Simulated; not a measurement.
**Molecular dynamics of GaH3Se (part 3 of 3)**

GaH3Se; UKS revPBE/def2-mTZVP. It belongs to a series of runs on one base structure; here: dynamics from the highest image of the converged band.

Geometry of the input (Å):
```
Ga -0.8331  -1.0756  0.0059
Se 0.1645  1.5457  -0.2866
H  -0.1954  -1.4825  1.4223
H  -0.5900  -0.0520  -1.2617
H  1.5039  0.9908  0.0787
```

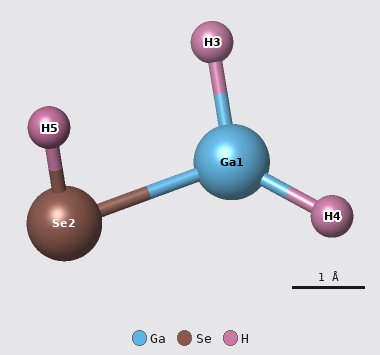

**Figure 1.** The geometry at step 117 of the log (ball-and-stick view, seen at a tilt; atoms are numbered from 1 in the order of the input).

## Trajectory as extended XYZ, continued
```
5
Properties=species:S:1:pos:R:3:forces:R:3 step=28 time_fs=14.0 energy=-117765.64416 temperature=102.3
Ga   -0.8388   -1.0873    0.0064    0.2867   0.6703  -0.0160
Se    0.1703    1.5546   -0.2877   -0.1170  -0.2160   0.0590
H    -0.0829   -1.3951    1.3926   -0.1262  -0.0982  -0.2259
H    -0.7520   -0.1301   -1.3196   -0.0534  -0.3665   0.1706
H     1.4948    1.0867    0.2247    0.0100   0.0104   0.0124
5
Properties=species:S:1:pos:R:3:forces:R:3 step=33 time_fs=16.5 energy=-117765.66534 temperature=157.0
Ga   -0.8394   -1.0883    0.0066    0.3641   0.8839  -0.1061
Se    0.1711    1.5559   -0.2878   -0.0753  -0.3423   0.1133
H    -0.0716   -1.3990    1.3736   -0.1228  -0.1409  -0.1776
H    -0.7873   -0.1763   -1.3400   -0.1279  -0.4506   0.1572
H     1.4935    1.1045    0.2526   -0.0382   0.0499   0.0132
5
Properties=species:S:1:pos:R:3:forces:R:3 step=39 time_fs=19.5 energy=-117765.72567 temperature=312.6
Ga   -0.8397   -1.0884    0.0068    0.4827   1.1427  -0.1323
Se    0.1721    1.5571   -0.2878   -0.0615  -0.5335   0.1811
H    -0.0674   -1.4153    1.3380   -0.0756  -0.2365   0.0002
H    -0.8407   -0.2670   -1.3541   -0.2828  -0.4640  -0.0925
H     1.4890    1.1299    0.2874   -0.0627   0.0913   0.0435
5
Properties=species:S:1:pos:R:3:forces:R:3 step=44 time_fs=22.0 energy=-117765.81431 temperature=541.4
Ga   -0.8395   -1.0875    0.0069    0.6677   1.4221  -0.0664
Se    0.1728    1.5577   -0.2876   -0.1239  -0.7359   0.2160
H    -0.0692   -1.4442    1.3077   -0.0529  -0.3350   0.1486
H    -0.9034   -0.3730   -1.3713   -0.4491  -0.4591  -0.3910
H     1.4813    1.1569    0.3192   -0.0417   0.1078   0.0929
5
Properties=species:S:1:pos:R:3:forces:R:3 step=50 time_fs=25.0 energy=-117766.01915 temperature=1069.8
Ga   -0.8385   -1.0847    0.0068    1.0151   1.9612  -0.1525
Se    0.1736    1.5576   -0.2872   -0.2605  -1.0441   0.2360
H    -0.0761   -1.5057    1.2825   -0.1243  -0.4213   0.1676
H    -1.0147   -0.5377   -1.4219   -0.6062  -0.6037  -0.3979
H     1.4688    1.1977    0.3650   -0.0240   0.1080   0.1468
5
Properties=species:S:1:pos:R:3:forces:R:3 step=56 time_fs=28.0 energy=-117766.35096 temperature=1924.6
Ga   -0.8362   -1.0794    0.0065    1.2677   2.4774  -0.7096
Se    0.1740    1.5563   -0.2865   -0.3895  -1.3755   0.2504
H    -0.0944   -1.6027    1.2705   -0.2810  -0.4061   0.0121
H    -1.1765   -0.7548   -1.5014   -0.5154  -0.7782   0.2980
H     1.4538    1.2476    0.4230   -0.0817   0.0824   0.1492
5
Properties=species:S:1:pos:R:3:forces:R:3 step=61 time_fs=30.5 energy=-117766.63328 temperature=2651.7
Ga   -0.8331   -1.0728    0.0057    1.1904   2.4244  -1.2347
Se    0.1741    1.5541   -0.2857   -0.4685  -1.5751   0.2494
H    -0.1274   -1.7098    1.2619   -0.3739  -0.2696  -0.1373
H    -1.3446   -0.9849   -1.5505   -0.1819  -0.6080   1.0180
H     1.4359    1.2946    0.4810   -0.1660   0.0283   0.1046
5
Properties=species:S:1:pos:R:3:forces:R:3 step=67 time_fs=33.5 energy=-117766.85376 temperature=3219.8
Ga   -0.8280   -1.0621    0.0032    0.7928   1.7246  -1.4782
Se    0.1737    1.5499   -0.2845   -0.5547  -1.6807   0.2152
H    -0.1959   -1.8578    1.2404   -0.3532   0.0336  -0.2538
H    -1.5577   -1.3047   -1.5284    0.3399  -0.0142   1.4733
H     1.4013    1.3527    0.5585   -0.2248  -0.0633   0.0436
5
Properties=species:S:1:pos:R:3:forces:R:3 step=72 time_fs=36.0 energy=-117766.90973 temperature=3364.2
Ga   -0.8231   -1.0515   -0.0002    0.3873   0.9504  -1.3248
Se    0.1729    1.5450   -0.2834   -0.6398  -1.7020   0.1558
H    -0.2759   -1.9799    1.2067   -0.2127   0.3183  -0.2469
H    -1.7154   -1.5742   -1.4164    0.6750   0.5708   1.3897
H     1.3581    1.3973    0.6263   -0.2098  -0.1376   0.0261
5
Properties=species:S:1:pos:R:3:forces:R:3 step=78 time_fs=39.0 energy=-117766.83579 temperature=3173.5
Ga   -0.8167   -1.0378   -0.0058   -0.0142   0.1876  -0.8665
Se    0.1713    1.5374   -0.2818   -0.7349  -1.7070   0.0698
H    -0.3867   -2.1004    1.1481    0.1034   0.5842  -0.0597
H    -1.8517   -1.8504   -1.1766    0.8027   1.1391   0.8204
H     1.2901    1.4398    0.7100   -0.1570  -0.2039   0.0359
5
Properties=species:S:1:pos:R:3:forces:R:3 step=83 time_fs=41.5 energy=-117766.66138 temperature=2723.9
Ga   -0.8114   -1.0261   -0.0113   -0.1899  -0.1223  -0.3763
Se    0.1693    1.5297   -0.2805   -0.7692  -1.7197   0.0292
H    -0.4730   -2.1638    1.0952    0.4767   0.6908   0.2367
H    -1.9140   -2.0086   -0.9215    0.6191   1.3854   0.0863
H     1.2228    1.4621    0.7819   -0.1367  -0.2342   0.0241
5
Properties=species:S:1:pos:R:3:forces:R:3 step=89 time_fs=44.5 energy=-117766.37150 temperature=1977.6
Ga   -0.8052   -1.0122   -0.0183   -0.1506  -0.0318   0.2104
Se    0.1662    1.5186   -0.2788   -0.7513  -1.7485   0.0504
H    -0.5364   -2.1859    1.0523    0.9793   0.6848   0.6171
H    -1.9436   -2.0905   -0.6130    0.0734   1.3371  -0.8299
H     1.1310    1.4704    0.8696   -0.1508  -0.2416  -0.0480
5
Properties=species:S:1:pos:R:3:forces:R:3 step=94 time_fs=47.0 energy=-117766.23192 temperature=1619.0
Ga   -0.8002   -1.0006   -0.0239    0.0624   0.2884   0.6336
Se    0.1630    1.5079   -0.2774   -0.7236  -1.7587   0.0943
H    -0.5272   -2.1594    1.0549    1.2665   0.6363   0.7107
H    -1.9615   -2.0714   -0.4060   -0.4530   1.0615  -1.3123
H     1.0447    1.4616    0.9398   -0.1523  -0.2275  -0.1262
5
Properties=species:S:1:pos:R:3:forces:R:3 step=100 time_fs=50.0 energy=-117766.41590 temperature=2092.7
Ga   -0.7940   -0.9864   -0.0300    0.3809   0.5485   1.1159
Se    0.1584    1.4933   -0.2756   -0.7105  -1.6975   0.0927
H    -0.4183   -2.0769    1.1102    1.1536   0.6535   0.3035
H    -2.0190   -1.9666   -0.2591   -0.7214   0.6932  -1.3404
H     0.9295    1.4332    1.0139   -0.1026  -0.1976  -0.1718
5
Properties=species:S:1:pos:R:3:forces:R:3 step=106 time_fs=53.0 energy=-117766.83569 temperature=3173.2
Ga   -0.7875   -0.9716   -0.0346    0.4908   0.4956   1.5480
Se    0.1530    1.4769   -0.2737   -0.7085  -1.5416   0.0146
H    -0.2138   -1.9379    1.1893    0.5122   0.6747  -0.4404
H    -2.1333   -1.8005   -0.2250   -0.2816   0.5292  -0.9740
H     0.8057    1.3878    1.0738   -0.0128  -0.1579  -0.1483
5
Properties=species:S:1:pos:R:3:forces:R:3 step=111 time_fs=55.5 energy=-117767.07652 temperature=3793.7
Ga   -0.7815   -0.9587   -0.0370    0.3691   0.5205   1.6833
Se    0.1479    1.4619   -0.2721   -0.6893  -1.3590  -0.0467
H    -0.0077   -1.7787    1.2297   -0.1531   0.5117  -0.9081
H    -2.2478   -1.6265   -0.2618    0.4122   0.4391  -0.6010
H     0.7014    1.3395    1.1138    0.0612  -0.1123  -0.1276
5
Properties=species:S:1:pos:R:3:forces:R:3 step=117 time_fs=58.5 energy=-117767.11915 temperature=3904.3
Ga   -0.7740   -0.9426   -0.0381    0.2104   0.9052   1.4626
Se    0.1412    1.4425   -0.2703   -0.6397  -1.0759  -0.0653
H     0.2255   -1.5502    1.2076   -0.7634   0.0513  -1.0332
H    -2.3502   -1.3851   -0.3520    1.0564   0.1555  -0.2094
H     0.5813    1.2731    1.1514    0.1362  -0.0361  -0.1547
5
Properties=species:S:1:pos:R:3:forces:R:3 step=122 time_fs=61.0 energy=-117767.02766 temperature=3668.7
Ga   -0.7675   -0.9284   -0.0375    0.1572   1.3788   1.0272
Se    0.1350    1.4255   -0.2688   -0.5884  -0.7566  -0.0688
H     0.3731   -1.3551    1.1229   -0.9646  -0.4659  -0.7889
H    -2.3700   -1.1730   -0.4427    1.1926  -0.2031   0.0160
H     0.4900    1.2152    1.1726    0.2031   0.0469  -0.1855
5
Properties=species:S:1:pos:R:3:forces:R:3 step=128 time_fs=64.0 energy=-117766.84194 temperature=3189.8
Ga   -0.7595   -0.9097   -0.0358    0.0919   1.7648   0.3506
Se    0.1269    1.4043   -0.2670   -0.5009  -0.2291  -0.1154
H     0.4768   -1.1606    0.9628   -0.7025  -1.0736  -0.1898
H    -2.3032   -0.9365   -0.5507    0.8115  -0.6215   0.0919
H     0.3969    1.1500    1.1840    0.3000   0.1594  -0.1373
5
Properties=species:S:1:pos:R:3:forces:R:3 step=133 time_fs=66.5 energy=-117766.62622 temperature=2634.0
Ga   -0.7528   -0.8924   -0.0340   -0.0214   1.6873  -0.1664
Se    0.1198    1.3865   -0.2657   -0.3703   0.3042  -0.1564
H     0.5177   -1.0662    0.8149   -0.0720  -1.4077   0.4003
H    -2.1943   -0.7781   -0.6357    0.0843  -0.8276  -0.0588
H     0.3387    1.1056    1.1845    0.3794   0.2438  -0.0189
5
Properties=species:S:1:pos:R:3:forces:R:3 step=139 time_fs=69.5 energy=-117766.40729 temperature=2071.0
Ga   -0.7448   -0.8699   -0.0319    0.0404   1.2186  -0.4194
Se    0.1110    1.3654   -0.2642   -0.1620   0.8851  -0.1041
H     0.5633   -1.0634    0.6697    0.4317  -1.5101   0.7580
H    -2.0612   -0.6528   -0.7442   -0.7618  -0.8912  -0.3283
H     0.2991    1.0717    1.1842    0.4518   0.2976   0.0939
5
Properties=species:S:1:pos:R:3:forces:R:3 step=144 time_fs=72.0 energy=-117766.44184 temperature=2159.3
Ga   -0.7380   -0.8500   -0.0306    0.3726   0.7802  -0.4639
Se    0.1034    1.3485   -0.2631   -0.0045   1.1854   0.0862
H     0.6237   -1.1590    0.5953   -0.0893  -1.3006   0.5459
H    -1.9942   -0.6072   -0.8538   -0.7710  -0.9752  -0.2350
H     0.2954    1.0628    1.1892    0.4922   0.3101   0.0668
5
Properties=species:S:1:pos:R:3:forces:R:3 step=150 time_fs=75.0 energy=-117766.62591 temperature=2633.0
Ga   -0.7295   -0.8252   -0.0296    0.6051   0.0540  -0.7778
Se    0.0944    1.3295   -0.2616    0.1387   1.3606   0.4298
H     0.6827   -1.3722    0.5466   -1.0803  -0.6797   0.1583
H    -1.9692   -0.6300   -0.9996   -0.1691  -1.0595   0.2818
H     0.3299    1.0766    1.1991    0.5056   0.3246  -0.0922
5
Properties=species:S:1:pos:R:3:forces:R:3 step=156 time_fs=78.0 energy=-117766.80908 temperature=3105.4
Ga   -0.7202   -0.8004   -0.0296    0.4380  -1.1359  -1.1331
Se    0.0854    1.3119   -0.2597    0.2924   1.5626   0.6767
H     0.6530   -1.6429    0.5131   -1.5209   0.0971  -0.0265
H    -1.9597   -0.7417   -1.1217    0.3405  -0.8367   0.7452
H     0.4074    1.1182    1.2011    0.4500   0.3129  -0.2624
5
Properties=species:S:1:pos:R:3:forces:R:3 step=161 time_fs=80.5 energy=-117766.97134 temperature=3523.5
Ga   -0.7121   -0.7807   -0.0307    0.1027  -2.3344  -1.2410
Se    0.0783    1.2986   -0.2575    0.4577   1.8576   0.7047
H     0.5313   -1.8653    0.4847   -1.4232   0.6665  -0.0244
H    -1.9323   -0.8900   -1.1771    0.5082  -0.4380   0.9020
H     0.5017    1.1733    1.1864    0.3546   0.2482  -0.3413
5
Properties=species:S:1:pos:R:3:forces:R:3 step=167 time_fs=83.5 energy=-117767.12006 temperature=3906.1
Ga   -0.7022   -0.7599   -0.0333   -0.3646  -3.6255  -1.0782
Se    0.0701    1.2845   -0.2542    0.6815   2.3196   0.5701
H     0.2770   -2.0787    0.4500   -0.8736   1.0677   0.1512
H    -1.8611   -1.0996   -1.1743    0.3552   0.1303   0.7229
H     0.6419    1.2581    1.1420    0.2014   0.1079  -0.3660
5
Properties=species:S:1:pos:R:3:forces:R:3 step=172 time_fs=86.0 energy=-117767.07408 temperature=3787.0
Ga   -0.6943   -0.7459   -0.0365   -0.6892  -4.2618  -0.7173
Se    0.0639    1.2747   -0.2510    0.8704   2.7102   0.3923
H     0.0064   -2.1891    0.4310   -0.1807   1.0502   0.4504
H    -1.7789   -1.2681   -1.1250   -0.0452   0.5449   0.2356
H     0.7725    1.3363    1.0810    0.0447  -0.0435  -0.3610
5
Properties=species:S:1:pos:R:3:forces:R:3 step=178 time_fs=89.0 energy=-117766.73290 temperature=2908.8
Ga   -0.6857   -0.7339   -0.0411   -0.9463  -4.4528  -0.1869
Se    0.0573    1.2657   -0.2467    1.0778   3.1022   0.1232
H    -0.3292   -2.2416    0.4464    0.5954   0.7132   0.9180
H    -1.6865   -1.4265   -1.0518   -0.5642   0.8758  -0.5484
H     0.9318    1.4258    0.9797   -0.1627  -0.2384  -0.3059
5
Properties=species:S:1:pos:R:3:forces:R:3 step=183 time_fs=91.5 energy=-117766.42389 temperature=2113.8
Ga   -0.6793   -0.7282   -0.0452   -1.1907  -4.6011   0.1504
Se    0.0527    1.2608   -0.2431    1.2233   3.3641  -0.1641
H    -0.5739   -2.2364    0.5172    0.9216   0.5606   1.1590
H    -1.6432   -1.5023   -1.0228   -0.6431   1.0537  -0.9645
H     1.0547    1.4855    0.8753   -0.3111  -0.3772  -0.1807
5
Properties=species:S:1:pos:R:3:forces:R:3 step=189 time_fs=94.5 energy=-117766.37160 temperature=1978.6
Ga   -0.6731   -0.7266   -0.0499   -1.6940  -5.0856   0.4135
Se    0.0485    1.2583   -0.2389    1.3502   3.6333  -0.5224
H    -0.7959   -2.1832    0.6907    0.9690   0.7799   0.9128
H    -1.6380   -1.5100   -1.0612   -0.2282   1.1430  -0.8374
H     1.1775    1.5271    0.7370   -0.3970  -0.4705   0.0335
5
Properties=species:S:1:pos:R:3:forces:R:3 step=194 time_fs=97.0 energy=-117766.55556 temperature=2451.6
Ga   -0.6696   -0.7301   -0.0534   -2.1358  -5.3006   0.6013
Se    0.0460    1.2592   -0.2358    1.3588   3.7451  -0.7564
H    -0.9176   -2.0885    0.8948    0.9100   1.0048   0.2914
H    -1.6502   -1.4424   -1.1476    0.2129   1.0181  -0.3526
H     1.2544    1.5316    0.6231   -0.3458  -0.4674   0.2162
5
Properties=species:S:1:pos:R:3:forces:R:3 step=200 time_fs=100.0 energy=-117766.80196 temperature=3086.3
Ga   -0.6677   -0.7402   -0.0570   -2.3965  -4.8068   0.8080
Se    0.0445    1.2641   -0.2329    1.2553   3.6246  -0.9099
H    -0.9922   -1.8968    1.1585    0.8122   0.9465  -0.5484
H    -1.6475   -1.2836   -1.2761    0.5013   0.6148   0.2575
H     1.3208    1.5007    0.5042   -0.1723  -0.3790   0.3928
```

## Results in brief

| quantity | value |
| --- | --- |
| outcome | finished |
| mean temperature over the second half | 2972 K |
| trajectory | 200 steps, 100 fs |
| ensemble | nve |
| temperature in the input | 100.0 K |
| time step | 0.5 fs |
| potential energy (last step) | −117766.8020 eV |
| mean-field energy (last step) | −117766.8020 eV |
| largest force (length of the vector) (last step) | 5.432 eV/Å |
| wall time | 4.4 min (CPU time 8.6 min) |
| peak memory | 0.16 GiB |

## Notes

So short a trajectory is not equilibrated.

Hardware: 2 threads of Arm Neoverse V2. The host was shared with other jobs. The program was a development build.
